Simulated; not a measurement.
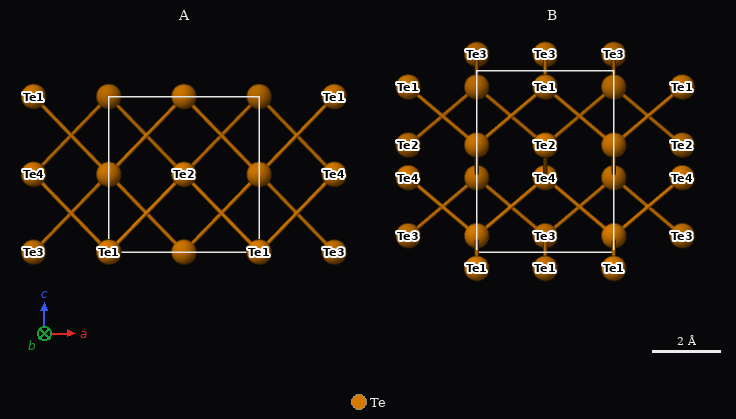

Two geometries of a crystal of Te (built on the black phosphorus_64 type) (coarse preliminary run), drawn at one scale. One is the start of a relaxation, the other its converged end. The picture is a ball-and-stick view of the conventional cell (2 times the calculation's cell), seen along the b axis. Lengths and directions refer to the drawn axes.

These are results of DFT PBE, scalar-relativistic, plane waves, PAW, not measurements. (plane-wave cutoff 420 eV; k-point mesh 4 × 4 × 4; occupations gaussian; smearing width 0.1 eV; no spin polarisation; cell and atoms relaxed; force threshold 0.04 eV/Å; at most 70 steps)

Question: Which of the two is the end point?

Answer: Structure A is the relaxed one. Case: black phosphorus type (Cmce, No. 64). The largest moves relative to the cell, 0.50 Å, are those of Te1, Te2, Te3 and Te4. Te2 goes roughly along [0 −1 −3]. Cell: a 4.051 → 4.444 Å (+9.7 %), b 12.851 → 12.517 Å (−2.6 %), c 5.361 → 4.595 Å (−14.3 %). Volume −8.4 %. Among the contacts that change: Te1–Te2 4.170 → 3.193 Å, Te1–Te2 (another image) 2.654 → 3.199 Å, Te1–Te3 2.697 → 3.026 Å. New bonds form: Te1–Te2 (4.17 → 3.19 Å), Te3–Te4 (4.17 → 3.19 Å). Among the angles between lasting bonds that change: Te2–Te1–Te3 103.4° → 89.9°, Te2–Te1–Te2 99.5° → 88.0°. The space group (tolerance 0.01 Å) goes from Cmce (No. 64) to Fmmm (No. 69). After 10 accepted moves (12 points after the start) the energy has fallen by 882 meV per atom. Largest force component: 2.9 eV/Å at the start, 0.019 eV/Å at the end. Pressure: 15.66 GPa at the start and −0.08 GPa at the end. The line search rejected the trial step at point 9 of the run. At 1 point the geometry stayed and the basis and grid were re-selected for the new cell (energy shift of 0.2 meV per atom at most each time). The run took about 50 core-seconds on a shared host.
